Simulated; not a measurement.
# B2O3: one candidate structure, part 2 of 4

Aim: relax B2O3 from this start, tetradymite type (R-3m, No. 166), and see where it ends.

DFT PBE, scalar-relativistic, plane waves, PAW.

## Step 3: A loose first relaxation

Input file input.yaml:

```yaml
crystal:
  lattice:
    - [1.4163540742, 0.817732406, 6.5655195874]
    - [-1.4163540742, 0.817732406, 6.5655195874]
    - [0.0, -1.635464812, 6.5655195874]
  atoms:
    - { symbol: B, position: [0.4, 0.4, 0.4] }
    - { symbol: B, position: [0.6, 0.6, 0.6] }
    - { symbol: O, position: [0.0, 0.0, 0.0] }
    - { symbol: O, position: [0.2095, 0.2095, 0.2095] }
    - { symbol: O, position: [0.7905, 0.7905, 0.7905] }
basis:
  ecutwfc: 420
kpoints:
  mp_grid: { grid: [6, 6, 6] }
hamiltonian:
  xc: pbe
scf:
  occupations: { method: gaussian, width: 0.1 }
  lower_state_search: "off"
output:
  forces: true
  stress: true
  eigenvalues: true
relax:
  adjacent_minimum: "off"
  f_tol: 0.04
  max_steps: 70
  cell: { stress_tol: 0.4 }
```

On the command line:

```sh
$ dft run input.yaml --threads 1 --pin off --max-ram 2560MiB --backend cpu --events-out ev --progress --plain --runs-dir out
```

The log of the run:

```text
Warning: RAYON_NUM_THREADS=1 ignored (pool sized by the plan → 1); use --threads N
basis.fft_grid_basis auto: the FFT boxes are laid along the combinations [[1, 0, -1], [0, 1, -1], [0, 0, 1]] of the cell's own vectors, 2.833, 2.833 and 6.766 Å long. The dense box has 20×20×48 points. Along the cell's own vectors, as sized, it would have 48×48×48, 5.76 times as many. Of the 12 symmetry operations that the crystal satisfies within crystal.symmetry.tolerance (time reversal apart; of a slab, those that keep its plane) the dense box along the cell's own vectors carries 12, and the one as laid loses 8 of those. basis.fft_grid_basis: typed keeps the cell's own vectors: state it where this run's energies or levels are differenced outside the engine with another run's, or held beside a run that keeps those vectors.
Engine: dft, aarch64-unknown-linux-gnu
Pseudopotentials: kind: paw
Pseudopotential: B, paw, valence charge 3, recommended cutoff 420 eV (normal), B.paw
Pseudopotential: O, paw, valence charge 6, recommended cutoff 420 eV (normal), O.paw
Functional definition: PBE
  parameter kappa = 0.804
  parameter beta = 0.06672455060314922
  exchange = pbe_x(kappa = kappa, mu = beta*pi^2/3)
  correlation = pbe_c(beta = beta)
Crystal: 5 atoms, lattice volume = 45.625 Å³
Basis set: ecut = 420 eV, 885 PW (Γ), FFT grids on a1−a3, a2−a3, a3, exchange–correlation on 40×40×96 points (8 copies of the dense FFT grid, shifted against one another)
Bands: 17, of which v1, the nominal top of the filled ones, is band 12 counted from 1 (11 counted from 0)
Symmetry: 12 space group operations
Space group: R-3m (ITA 166), of the structure as read, at distance tolerance 3.6e-5 Å
k-points: 32 of 216
Non-local potential: B, projectors of the file, l = 0: 2, l = 1: 2, l = 2: 1
Non-local potential: O, projectors of the file, l = 0: 2, l = 1: 2, l = 2: 1
PAW form: soft (Blöchl's): semilocal exchange-correlation on the pseudo side does not see the compensation charge
PAW one-centre angular grid: B, 110 points (default); XC on 64 Gauss nodes
PAW one-centre angular grid: O, 110 points (default); XC on 64 Gauss nodes
Initial density: superposition of atomic densities (neutral atoms: chi_scale 0, normalization atom), corrected by the library's trained network
Initial wavefunctions: pseudopotential atomic-orbital guess
Functional: x = pbe(κ = 0.804, μ = 0.2195149727645171), c = pbe(β = 0.06672455060314922)
SCF iter   1: F=—  HF=-2005.199342 eV  |F-HF|=—  |Δ(HF+E_count)|=         —  Δρ=1.56e-2  dr2=2.57e-1  ethr=1.77e-3  ⟨swp⟩=5.2  Hψ=2394  notcnv=0
preconditioner: auto → none  [insulator: Δε(μ)=0.752 eV  Ē_g=11.432 eV  σ=0.100 eV  W_gap=1.00  n_scr=4 (ndim 8)  ℏωp=26.9 eV  f_vac=0.000  D(μ)=0.00/eV (n_scr^D=0)  ε∞_Penn≈6.5]
SCF iter   2: F=—  HF=-2005.168069 eV  |F-HF|=—  |Δ(HF+E_count)|=   3.13e-2  Δρ=5.93e-3  dr2=2.89e-2  ethr=1.07e-3  ⟨swp⟩=1.0  Hψ=800  notcnv=0
SCF iter   3: F=—  HF=-2005.162933 eV  |F-HF|=—  |Δ(HF+E_count)|=   5.14e-3  Δρ=1.54e-3  dr2=1.74e-3  ethr=1.20e-4  ⟨swp⟩=2.4  Hψ=768  notcnv=0  defer=5
SCF iter   4: F=—  HF=-2005.162728 eV  |F-HF|=—  |Δ(HF+E_count)|=   2.05e-4  Δρ=3.96e-4  dr2=5.46e-5  ethr=7.23e-6  ⟨swp⟩=2.0  Hψ=646  notcnv=0  defer=5
SCF iter   5: F=—  HF=-2005.162723 eV  |F-HF|=—  |Δ(HF+E_count)|=   5.03e-6  Δρ=9.73e-5  dr2=2.15e-6  ethr=2.28e-7  ⟨swp⟩=2.6  Hψ=816  notcnv=0  defer=14
SCF iter   6: F=-2005.162723 eV  HF=-2005.162723 eV  |F-HF|=4.27e-9  |Δ(HF+E_count)|=   7.65e-8  Δρ=1.80e-5  dr2=7.14e-8  ethr=4.17e-10  ⟨swp⟩=6.8  Hψ=2523  notcnv=0
SCF 1 converged in 6 iterations: F = -2005.162723 eV  dr2 = 7.14e-8
relax step   1: F+E_penalty+E_count = -2005.16272313 eV  Δ(F+E_penalty+E_count) = +0.000e0 eV  max|allowed force component| = 8.092e0 eV/Å  Δτ_max = 0.0000 Å  P = -51.855 GPa  Ω = 45.625 Å³  (6 SCF iters, dr2 threshold 1.00e-7 eV, accepted)
Crystal: 5 atoms, lattice volume = 41.322 Å³
Basis set: ecut = 420 eV, 807 PW (Γ), FFT grids on a1−a3, a2−a3, a3, exchange–correlation on 40×40×96 points (8 copies of the dense FFT grid, shifted against one another)
Initial density: handed on by an earlier stage of this run
Initial wavefunctions: those handed on with the density
iter 1 solved again at ethr=2.91e-3 eV; its pass at ethr=3.10e-3 eV (dr2=6.98e-1 eV) is discarded
SCF iter   1: F=—  HF=-2010.187332 eV  |F-HF|=—  |Δ(HF+E_count)|=         —  Δρ=5.26e-2  dr2=7.00e-1  ethr=2.91e-3  ⟨swp⟩=1.0  Hψ=3953  notcnv=0
preconditioner: auto → none  [insulator: Δε(μ)=2.202 eV  Ē_g=13.568 eV  σ=0.100 eV  W_gap=1.00  n_scr=4 (ndim 8)  ℏωp=28.3 eV  f_vac=0.000  D(μ)=0.00/eV (n_scr^D=0)  ε∞_Penn≈5.3]
SCF iter   2: F=—  HF=-2010.014094 eV  |F-HF|=—  |Δ(HF+E_count)|=   1.73e-1  Δρ=1.46e-2  dr2=4.72e-2  ethr=2.91e-3  ⟨swp⟩=2.0  Hψ=959  notcnv=0
SCF iter   3: F=—  HF=-2010.011968 eV  |F-HF|=—  |Δ(HF+E_count)|=   2.13e-3  Δρ=4.36e-3  dr2=3.22e-3  ethr=1.97e-4  ⟨swp⟩=2.2  Hψ=1119  notcnv=0
SCF iter   4: F=—  HF=-2010.013158 eV  |F-HF|=—  |Δ(HF+E_count)|=   1.19e-3  Δρ=7.32e-4  dr2=1.05e-4  ethr=1.34e-5  ⟨swp⟩=2.6  Hψ=949  notcnv=0  defer=3
SCF iter   5: F=—  HF=-2010.013198 eV  |F-HF|=—  |Δ(HF+E_count)|=   4.01e-5  Δρ=1.60e-4  dr2=1.19e-5  ethr=4.36e-7  ⟨swp⟩=2.0  Hψ=787  notcnv=0  defer=3
SCF iter   6: F=-2010.013197 eV  HF=-2010.013197 eV  |F-HF|=2.18e-9  |Δ(HF+E_count)|=   1.66e-6  Δρ=2.89e-5  dr2=1.93e-7  ethr=2.08e-9  ⟨swp⟩=7.0  Hψ=3048  notcnv=0
SCF 2 converged in 6 iterations: F = -2010.013197 eV  dr2 = 1.93e-7
relax step   2: F+E_penalty+E_count = -2010.01319664 eV  Δ(F+E_penalty+E_count) = -4.850e0 eV  max|allowed force component| = 5.265e0 eV/Å  Δτ_max = 0.1997 Å  P = -53.351 GPa  Ω = 41.322 Å³  energy of the carried Pulay correction = +2.240e-2 eV  (6 SCF iters, dr2 threshold 5.00e-7 eV, accepted)
Crystal: 5 atoms, lattice volume = 36.614 Å³
Basis set: ecut = 420 eV, 747 PW (Γ), FFT grids on a1−a3, a2−a3, a3, exchange–correlation on 40×40×96 points (8 copies of the dense FFT grid, shifted against one another)
iter 1 solved again at ethr=2.02e-3 eV; its pass at ethr=3.10e-3 eV (dr2=4.84e-1 eV) is discarded
SCF iter   1: F=—  HF=-2012.865305 eV  |F-HF|=—  |Δ(HF+E_count)|=         —  Δρ=4.51e-2  dr2=4.83e-1  ethr=2.02e-3  ⟨swp⟩=1.0  Hψ=3726  notcnv=0
preconditioner: auto → none  [insulator: Δε(μ)=3.201 eV  Ē_g=15.635 eV  σ=0.100 eV  W_gap=1.00  n_scr=4 (ndim 8)  ℏωp=30.1 eV  f_vac=0.000  D(μ)=0.00/eV (n_scr^D=0)  ε∞_Penn≈4.7]
SCF iter   2: F=—  HF=-2012.728063 eV  |F-HF|=—  |Δ(HF+E_count)|=   1.37e-1  Δρ=1.31e-2  dr2=4.08e-2  ethr=2.01e-3  ⟨swp⟩=2.0  Hψ=987  notcnv=0
SCF iter   3: F=—  HF=-2012.724393 eV  |F-HF|=—  |Δ(HF+E_count)|=   3.67e-3  Δρ=3.60e-3  dr2=1.84e-3  ethr=1.70e-4  ⟨swp⟩=2.2  Hψ=1179  notcnv=0  defer=1
SCF iter   4: F=—  HF=-2012.724991 eV  |F-HF|=—  |Δ(HF+E_count)|=   5.98e-4  Δρ=7.52e-4  dr2=8.22e-5  ethr=7.68e-6  ⟨swp⟩=2.5  Hψ=920  notcnv=0  defer=1
SCF iter   5: F=—  HF=-2012.725024 eV  |F-HF|=—  |Δ(HF+E_count)|=   3.24e-5  Δρ=1.30e-4  dr2=4.18e-6  ethr=3.43e-7  ⟨swp⟩=2.1  Hψ=792  notcnv=0  defer=1
SCF iter   6: F=-2012.725023 eV  HF=-2012.725023 eV  |F-HF|=1.08e-7  |Δ(HF+E_count)|=   4.59e-7  Δρ=2.20e-5  dr2=2.18e-7  ethr=2.08e-9  ⟨swp⟩=9.0  Hψ=2877  notcnv=0
SCF 3 converged in 6 iterations: F = -2012.725023 eV  dr2 = 2.18e-7
relax step   3: F+E_penalty+E_count = -2012.72502302 eV  Δ(F+E_penalty+E_count) = -2.712e0 eV  max|allowed force component| = 2.086e0 eV/Å  Δτ_max = 0.1355 Å  P = -37.496 GPa  Ω = 36.614 Å³  energy of the carried Pulay correction = +4.960e-2 eV  (6 SCF iters, dr2 threshold 5.00e-7 eV, accepted)
[... from here on, the SCF cycles and remarks between the steps are left out ...]
relax step   4: F+E_penalty+E_count = -2013.74881932 eV  Δ(F+E_penalty+E_count) = -1.024e0 eV  max|allowed force component| = 8.054e-1 eV/Å  Δτ_max = 0.0910 Å  P = -5.350 GPa  Ω = 32.627 Å³  energy of the carried Pulay correction = +7.521e-2 eV  (6 SCF iters, dr2 threshold 5.00e-7 eV, accepted)
relax step   5: F+E_penalty+E_count = -2013.93324455 eV  Δ(F+E_penalty+E_count) = -1.844e-1 eV  max|allowed force component| = 2.423e-1 eV/Å  Δτ_max = 0.1263 Å  P = +3.057 GPa  Ω = 33.463 Å³  energy of the carried Pulay correction = +6.962e-2 eV  (7 SCF iters, dr2 threshold 5.00e-7 eV, accepted)
relax step   6: F+E_penalty+E_count = -2013.97189266 eV  Δ(F+E_penalty+E_count) = -3.865e-2 eV  max|allowed force component| = 4.450e-1 eV/Å  Δτ_max = 0.0583 Å  P = -0.224 GPa  Ω = 35.038 Å³  energy of the carried Pulay correction = +5.941e-2 eV  (7 SCF iters, dr2 threshold 5.00e-7 eV, accepted)
relax step   7: F+E_penalty+E_count = -2013.98313646 eV  Δ(F+E_penalty+E_count) = -1.124e-2 eV  max|allowed force component| = 1.473e-1 eV/Å  Δτ_max = 0.0461 Å  P = -0.054 GPa  Ω = 35.775 Å³  energy of the carried Pulay correction = +5.478e-2 eV  (6 SCF iters, dr2 threshold 5.00e-7 eV, accepted)
relax step   8: F+E_penalty+E_count = -2013.98255719 eV  Δ(F+E_penalty+E_count) = +5.793e-4 eV  max|allowed force component| = 2.912e-2 eV/Å  Δτ_max = 0.0265 Å  P = +0.055 GPa  Ω = 36.240 Å³  energy of the carried Pulay correction = +5.189e-2 eV  (6 SCF iters, dr2 threshold 5.00e-7 eV, accepted)
relax step   9: F+E_penalty+E_count = -2013.98227189 eV  Δ(F+E_penalty+E_count) = +2.853e-4 eV  max|allowed force component| = 7.988e-3 eV/Å  Δτ_max = 0.0034 Å  P = +0.115 GPa  Ω = 36.308 Å³  energy of the carried Pulay correction = +5.147e-2 eV  (5 SCF iters, dr2 threshold 5.00e-7 eV, accepted)
relax step  10: F+E_penalty+E_count = -2013.97998499 eV  Δ(F+E_penalty+E_count) = +2.287e-3 eV  max|allowed force component| = 2.371e-3 eV/Å  Δτ_max = 0.0000 Å  P = -0.160 GPa  Ω = 36.308 Å³  stress off target by 1.04e0 GPa  SCF on the basis re-selected at this cell (its energy is not comparable with the rows above)  (6 SCF iters)
relax step  11: F+E_penalty+E_count = -2013.97915910 eV  Δ(F+E_penalty+E_count) = +8.259e-4 eV  max|allowed force component| = 1.977e-3 eV/Å  Δτ_max = 0.0242 Å  P = +0.063 GPa  Ω = 36.770 Å³  energy of the carried Pulay correction = -3.250e-3 eV  (6 SCF iters, dr2 threshold 5.00e-7 eV, accepted)
relax step  12: F+E_penalty+E_count = -2013.97756786 eV  Δ(F+E_penalty+E_count) = +1.591e-3 eV  max|allowed force component| = 5.842e-3 eV/Å  Δτ_max = 0.0138 Å  P = +0.059 GPa  Ω = 37.048 Å³  energy of the carried Pulay correction = -5.195e-3 eV  (7 SCF iters, accepted)
relax step  13: F+E_penalty+E_count = -2013.98421635 eV  Δ(F+E_penalty+E_count) = -6.648e-3 eV  max|allowed force component| = 7.204e-3 eV/Å  Δτ_max = 0.0000 Å  P = +0.328 GPa  Ω = 37.048 Å³  stress off target by 6.71e-1 GPa  SCF on the basis re-selected at this cell (its energy is not comparable with the rows above)  (6 SCF iters)
relax step  14: F+E_penalty+E_count = -2013.98253261 eV  Δ(F+E_penalty+E_count) = +1.684e-3 eV  max|allowed force component| = 6.861e-4 eV/Å  Δτ_max = 0.0171 Å  P = +0.172 GPa  Ω = 37.435 Å³  energy of the carried Pulay correction = -2.680e-3 eV  (6 SCF iters, dr2 threshold 5.00e-7 eV, accepted)
relax step  15: F+E_penalty+E_count = -2013.98033904 eV  Δ(F+E_penalty+E_count) = +2.194e-3 eV  max|allowed force component| = 4.450e-3 eV/Å  Δτ_max = 0.0149 Å  P = +0.029 GPa  Ω = 37.773 Å³  energy of the carried Pulay correction = -5.147e-3 eV  (7 SCF iters, accepted)
relax step  16: F+E_penalty+E_count = -2013.98608081 eV  Δ(F+E_penalty+E_count) = -5.742e-3 eV  max|allowed force component| = 6.032e-3 eV/Å  Δτ_max = 0.0000 Å  P = +0.142 GPa  Ω = 37.773 Å³  stress off target by 4.10e-1 GPa  SCF on the basis re-selected at this cell (its energy is not comparable with the rows above)  (6 SCF iters)
relax step  17: F+E_penalty+E_count = -2013.98430882 eV  Δ(F+E_penalty+E_count) = +1.772e-3 eV  max|allowed force component| = 2.490e-3 eV/Å  Δτ_max = 0.0137 Å  P = +0.013 GPa  Ω = 38.098 Å³  energy of the carried Pulay correction = -2.210e-3 eV  (5 SCF iters, dr2 threshold 4.20e-7 eV, accepted)
Basis set: ecut = 420 eV, 715 PW (Γ), FFT grids on a1−a3, a2−a3, a3, exchange–correlation on 36×36×108 points (8 copies of the dense FFT grid, shifted against one another)
iter 1 solved again at ethr=4.85e-8 eV; its pass at ethr=3.10e-3 eV (dr2=1.16e-5 eV) is discarded
SCF iter   1: F=—  HF=-2013.986403 eV  |F-HF|=—  |Δ(HF+E_count)|=         —  Δρ=1.64e-4  dr2=1.17e-6  ethr=4.85e-8  ⟨swp⟩=4.3  Hψ=4808  notcnv=0
preconditioner: auto → none  [insulator: Δε(μ)=3.727 eV  Ē_g=17.909 eV  σ=0.100 eV  W_gap=1.00  n_scr=4 (ndim 8)  ℏωp=29.5 eV  f_vac=0.176  D(μ)=0.00/eV (n_scr^D=0)  ε∞_Penn≈3.7]
SCF iter   2: F=—  HF=-2013.986488 eV  |F-HF|=—  |Δ(HF+E_count)|=   8.56e-5  Δρ=8.07e-5  dr2=4.61e-7  ethr=4.89e-9  ⟨swp⟩=2.1  Hψ=889  notcnv=0
SCF iter   3: F=—  HF=-2013.986512 eV  |F-HF|=—  |Δ(HF+E_count)|=   2.34e-5  Δρ=4.44e-5  dr2=2.36e-7  ethr=1.92e-9  ⟨swp⟩=2.0  Hψ=826  notcnv=0
SCF iter   4: F=—  HF=-2013.986519 eV  |F-HF|=—  |Δ(HF+E_count)|=   7.35e-6  Δρ=1.06e-5  dr2=1.62e-8  ethr=9.85e-10  ⟨swp⟩=2.1  Hψ=818  notcnv=0
SCF iter   5: F=-2013.986519 eV  HF=-2013.986519 eV  |F-HF|=1.30e-8  |Δ(HF+E_count)|=   3.26e-7  Δρ=2.55e-6  dr2=6.07e-10  ethr=1.33e-11  ⟨swp⟩=4.5  Hψ=2733  notcnv=0
SCF 18 converged in 5 iterations: F = -2013.986519 eV  dr2 = 6.07e-10
relax step  18: F+E_penalty+E_count = -2013.98651937 eV  Δ(F+E_penalty+E_count) = -2.211e-3 eV  max|allowed force component| = 2.576e-3 eV/Å  Δτ_max = 0.0000 Å  P = +0.041 GPa  Ω = 38.098 Å³  stress off target by 2.06e-1 GPa  SCF on the basis re-selected at this cell (its energy is not comparable with the rows above)  (5 SCF iters)
basis re-selected at this cell: Δ(F+E_penalty+E_count) = -2.211e-3 eV, ΔP = +0.028 GPa vs the last step (what re-selecting the basis moved, of the pressure what is left beyond the Pulay correction that the steps carried, after the strain that the cell walked since its last selection, with what the two solves' SCF thresholds leave and, on support functions, any second-order correction that the steps lacked; it is no measure of the basis error at this ecutwfc). The dense FFT grid was sized anew with the basis: this SCF ran on 18×18×54 points, the steps before it on 18×18×50, so part of this shift can come from that change (see relax.cell in the input reference). This SCF's stress stands 2.06e-1 GPa from its target on what of the cell is left free (relax.cell.stress_tol is 4.00e-1 GPa) and its largest allowed force component is 2.58e-3 eV/Å (relax.f_tol is 4.00e-2 eV/Å): within both
SCF converged after 5 iterations
Free energy (F): -2013.986519 eV
Harris-Foulkes:  -2013.986519 eV  (|F-HF|=1.30e-8)
Internal energy: -2013.986519 eV  (E = F + TS)
E sigma→0 (E₀):  -2013.986519 eV
Fermi energy:    8.674652 eV
--- Per-component energies (eV) ---
  E_band       = -47.667578
  E_kinetic    = 627.284736
  E_local      = -1796.579592  (includes V_loc(G=0)·N_el)
  E_nonlocal   = 165.266687
  E_hartree    = 714.356463
  E_xc         = -285.177980
  E_vxc        = -358.675174  (∫ρ·V_xc dr)
  E_paw        = -632.249444  (= ΣΔE_a)
  E_vpaw       = -113.685014  (= ΣTr[D̂ρ^β])
  E_aug_tail   = 0.007473  (compensation charges beyond the density's cutoff)
  E_ewald      = -806.894863
  E_smearing   = -0.000000  (= −TS)
  E_closure    = -0.000000  (closes the sum)
  Σ components = -2013.986519   (vs F -2013.986519, Δ=0.00e0)
--- Forces (eV/Å), atoms counted from 1 ---
  atom   1  B     -0.00000000     0.00000000    -0.00257624
  atom   2  B      0.00000000    -0.00000000     0.00257624
  atom   3  O      0.00000000     0.00000000     0.00000000
  atom   4  O     -0.00000000     0.00000000    -0.00052820
  atom   5  O      0.00000000    -0.00000000     0.00052820
  max |Σ_I F_I| component: 9.86e-32 eV/Å
--- Stress (GPa, compression-positive) ---
       -0.041366       0.000000       0.000000
        0.000000      -0.041366       0.000000
        0.000000       0.000000       0.206312
  P = ⅓ Tr σ = 0.0412 GPa (0.412 kbar)
--- Band table (eV; the first three rows and the last of 32) ---
  k-point 0: bands = ["-16.5783", "-15.7523", "-12.2283", "-1.8519", "1.8550", "3.6727", "3.6727", "3.6993", "3.6993", "5.5321", "6.8097", "6.8097", "12.9990", "14.9183", "15.7223", "16.1703", "16.1703"]
  k-point 1: bands = ["-16.0232", "-15.2556", "-11.7759", "-1.3344", "1.2470", "1.4609", "2.2079", "2.8316", "3.0216", "5.1933", "5.7172", "6.6844", "14.0404", "14.2727", "15.9438", "16.6693", "17.2054"]
  k-point 2: bands = ["-14.5546", "-14.0099", "-10.8276", "-2.6027", "-1.9541", "0.4157", "0.8764", "1.5602", "1.9086", "3.9308", "5.5908", "6.2613", "11.6763", "15.0930", "16.4454", "16.6470", "17.9610"]
  k-point 31: bands = ["-16.5712", "-15.7646", "-12.2179", "-1.9542", "2.1947", "3.6730", "3.6730", "3.6985", "3.6985", "5.1589", "6.8097", "6.8097", "13.8016", "14.6168", "15.3492", "16.1472", "16.1723"]
--- Relaxed structure (14 steps of the walk, 14 accepted, 4 SCFs on fresh bases) ---
  F+E_penalty+E_count = -2013.98651937 eV   max|allowed force component| = 2.576e-3 eV/Å   (the final SCF, on the basis selected at the relaxed cell)
  cell:  # Å, volume = 38.0982 Å³
    - [1.2196698134474888, 0.7041766951163683, 7.393139609015999]
    - [-1.2196698134474888, 0.7041766951163683, 7.393139609015999]
    - [3.8700093419661973e-35, -1.4083533902327363, 7.393139609015999]
  atoms:
    - { symbol: B, position: [0.3910342769302158, 0.3910342769302158, 0.39103427693021575] }
    - { symbol: B, position: [0.6089657230697844, 0.6089657230697844, 0.6089657230697842] }
    - { symbol: O, position: [-1.1889775878327683e-19, -1.1889775878327673e-19, -1.1889775878327657e-19] }
    - { symbol: O, position: [0.24846877580413276, 0.24846877580413276, 0.2484687758041327] }
    - { symbol: O, position: [0.7515312241958672, 0.7515312241958672, 0.751531224195867] }
```

Wall time 37 s (1 thread of Arm Neoverse V1, shared host); peak memory 0.3 GiB.

Relaxation path:

```csv
step,E - E(step 1) (eV/cell),largest force component (eV/Å),pressure (GPa),volume (Å³)
1,0.0000,8.0922,-51.86,45.63
2,-4.8505,5.2651,-53.35,41.32
3,-7.5623,2.0857,-37.50,36.61
4,-8.5861,0.8054,-5.35,32.63
5,-8.7705,0.2423,3.06,33.46
6,-8.8092,0.4450,-0.22,35.04
7,-8.8204,0.1473,-0.05,35.77
8,-8.8198,0.0291,0.05,36.24
9,-8.8195,0.0080,0.12,36.31
10,-8.8173,0.0024,-0.16,36.31
11,-8.8164,0.0020,0.06,36.77
12,-8.8148,0.0058,0.06,37.05
13,-8.8215,0.0072,0.33,37.05
14,-8.8198,0.0007,0.17,37.44
15,-8.8176,0.0044,0.03,37.77
16,-8.8234,0.0060,0.14,37.77
17,-8.8216,0.0025,0.01,38.10
18,-8.8238,0.0026,0.04,38.10
```

Step 1 is the start. Steps 10, 13, 16, 18 each repeat the geometry before them on a plane-wave basis chosen anew, so the energy can jump there without any move. The walk judges its steps with a correction for the finite basis (Pulay term) that this column leaves out, so accepted steps can climb here and lower ones be refused.

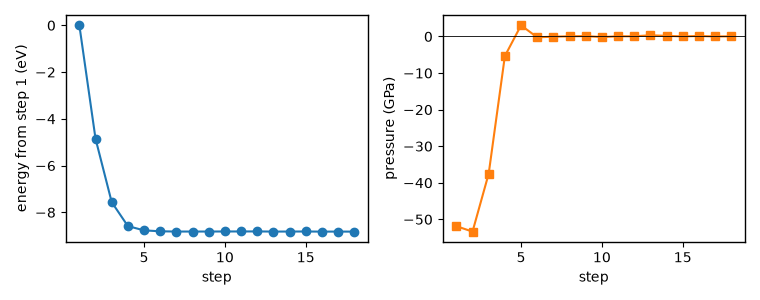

Energy and pressure along the relaxation.

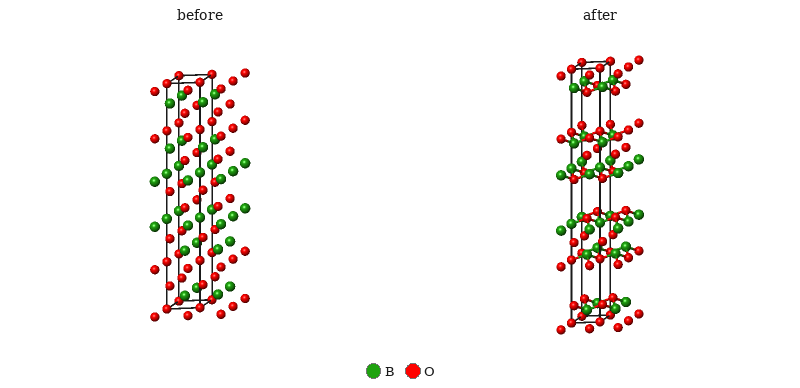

Before and after, at one scale.

Lengths and angles in the start's conventional setting:

|  | before | after | change |
| --- | --- | --- | --- |
| a (Å) | 2.833 | 2.439 | -13.9 % |
| b (Å) | 2.833 | 2.439 | -13.9 % |
| c (Å) | 19.697 | 22.179 | +12.6 % |
| volume (Å³/atom) | 9.13 | 7.62 | -16.5 % |
| shortest distance (Å) | 1.986 | 1.532 | -22.9 % |
| space group (0.01 Å) | R-3m | R-3m | same |

The run keeps the 12 symmetry operations of the start, so it could not have lowered the symmetry.

(Part 2 of 4 ends here.)
